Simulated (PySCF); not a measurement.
Excited-state calculation, with input and output: C4H6O

The run: excited-state calculation of C4H6O (methyl vinyl ketone). Method and program: TDDFT B3LYP/def2-SVPD, vertical, gas phase, core orbitals frozen in the response (PySCF 2.14.0).

The geometry comes from this level: PBE0-D3(BJ)/def2-SVP.

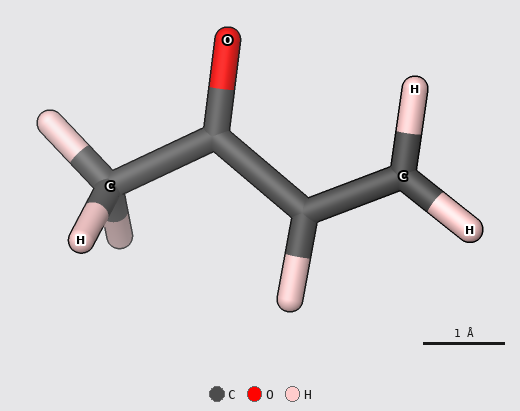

Fig. 1: The structure (stick view, seen at a tilt). Bond lengths as drawn: C–C 1.34 to 1.51 Å, C–H 1.09 to 1.10 Å and C–O 1.21 Å.

The input:
```
{"job": {"kind": "uv", "xc": "B3LYP", "basis": "def2-SVPD", "nstates": 6, "ntriplets": 0}, "charge": 0, "multiplicity": 1}
C     -2.028991    -0.065638     0.234385
C     -0.808357    -0.280282    -0.263181
C      0.394385     0.324478     0.386810
C      1.722916     0.022576    -0.257299
O      0.299517     1.017189     1.375086
H     -2.136208     0.560055     1.125772
H     -2.926831    -0.493155    -0.217282
H     -0.658037    -0.899506    -1.153380
H      1.894938    -1.065423    -0.282205
H      2.528779     0.514449     0.300436
H      1.725909     0.369422    -1.303112
```

The first line tells a small driver script what to run in PySCF; the rest is the geometry in Å.

Machine: 1 CPU thread, shared host.

Command:
```bash
OMP_NUM_THREADS=1 python <driver script> task.json out
```

The program's output:
```
coarse grid: 9152 points
cycle   1  E = -230.8950311724  dE =  5.186e-01  |g| = 8.047e-01  |ddm| = 5.245e+00
cycle   2  E = -230.3458502877  dE =  5.492e-01  |g| = 1.809e+00  |ddm| = 3.084e+00
cycle   3  E = -231.0240128072  dE = -6.782e-01  |g| = 1.845e-01  |ddm| = 2.383e+00
cycle   4  E = -231.0318702640  dE = -7.857e-03  |g| = 6.408e-02  |ddm| = 3.256e-01
cycle   5  E = -231.0328751420  dE = -1.005e-03  |g| = 7.987e-03  |ddm| = 8.927e-02
cycle   6  E = -231.0328849656  dE = -9.824e-06  |g| = 4.428e-03  |ddm| = 1.408e-02
cycle   7  E = -231.0328894031  dE = -4.438e-06  |g| = 1.417e-03  |ddm| = 6.395e-03
final grid: 88272 points
cycle   8  E = -231.0825940427  dE = -2.244e-05  |g| = 5.535e-03  |ddm| = 1.050e-01
cycle   9  E = -231.0825774168  dE =  1.663e-05  |g| = 1.035e-02  |ddm| = 1.790e-02
cycle  10  E = -231.0826008809  dE = -2.346e-05  |g| = 1.554e-03  |ddm| = 1.097e-02
cycle  11  E = -231.0826013736  dE = -4.927e-07  |g| = 2.106e-04  |ddm| = 1.789e-03
cycle  12  E = -231.0826013808  dE = -7.242e-09  |g| = 1.411e-04  |ddm| = 4.565e-04
cycle  13  E = -231.0826013859  dE = -5.063e-09  |g| = 1.390e-05  |ddm| = 2.157e-04
cycle  14  E = -231.0826013859  dE = -4.434e-11  |g| = 5.236e-06  |ddm| = 3.284e-05
```

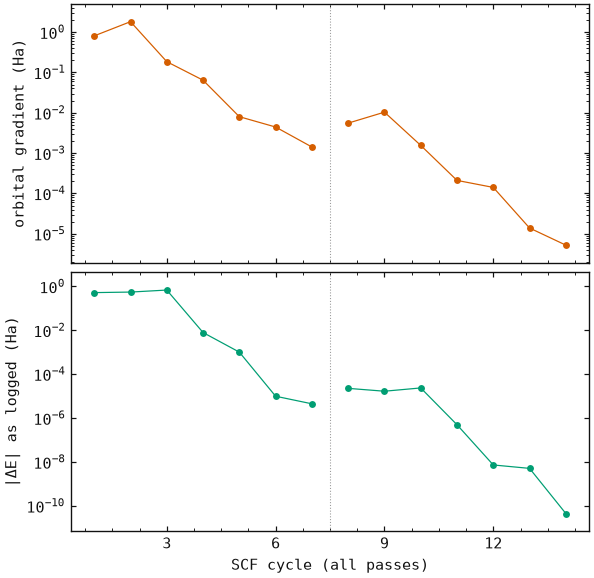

Fig. 2: Convergence of the self-consistent field: orbital gradient and size of the energy change against the SCF cycle. The dotted line marks the change from a coarse to the final integration grid. The first 7 cycles use a coarse grid, the final grid takes over at cycle 8, and the field converges after 14 cycles in all.

```
converged SCF energy = -231.0826013859

Static polarisability (au): isotropic 53.781, principal 37.561 53.420 70.360

Singlet excitations
state   eV       nm        f      main configurations
  1   3.6512    339.6   0.00010   H->L 0.98
  2   5.8728    211.1   0.24312   H-1->L 0.95
  3   6.7139    184.7   0.01475   H->L+1 0.99
  4   6.7366    184.0   0.00054   H->L+2 0.93
  5   7.0404    176.1   0.00050   H-3->L 0.94
  6   7.4636    166.1   0.01016   H->L+3 0.66, H-2->L 0.29
```

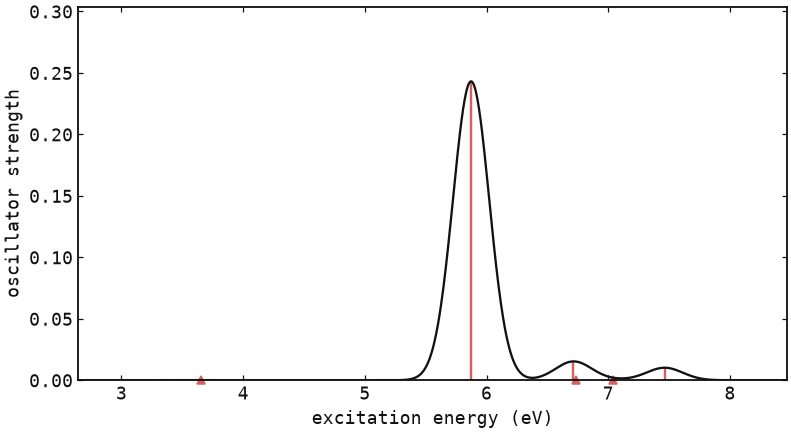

Fig. 3: Computed excitations as sticks (degenerate states added up, dark ones marked on the axis), with a Gaussian envelope of 0.35 eV full width at half maximum, scaled to the tallest. Of the 6 states the lowest lies at 3.65 eV (f = 0.000); the strongest line is at 5.87 eV, or 211 nm (f = 0.243).

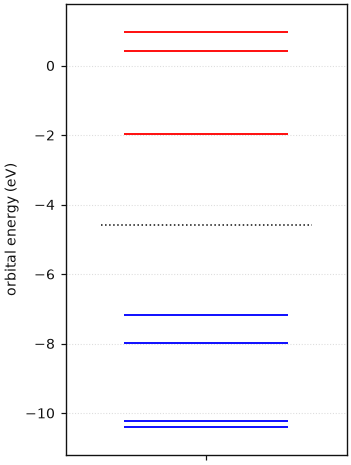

Fig. 4: Orbital energies near the frontier; the dotted line parts filled from empty levels, and levels within 0.02 eV of each other stand side by side. Highest filled −7.17 eV, lowest empty −1.98 eV, 5.19 eV apart.

Key numbers:

```json
{"quantity": "outcome", "value": "converged"}
{"quantity": "total energy", "value": "−231.082601 hartree"}
{"quantity": "HOMO", "value": "−7.17 eV"}
{"quantity": "LUMO", "value": "−1.98 eV"}
{"quantity": "dipole moment", "value": "2.87 D"}
{"quantity": "mean polarisability", "value": "53.78 a.u."}
{"quantity": "lowest excitation", "value": "3.65 eV"}
{"quantity": "wall time", "value": "11 s"}
{"quantity": "peak memory", "value": "0.7 GiB"}
```

Hardware: one thread of Arm Neoverse V1. The machine was shared with other jobs.
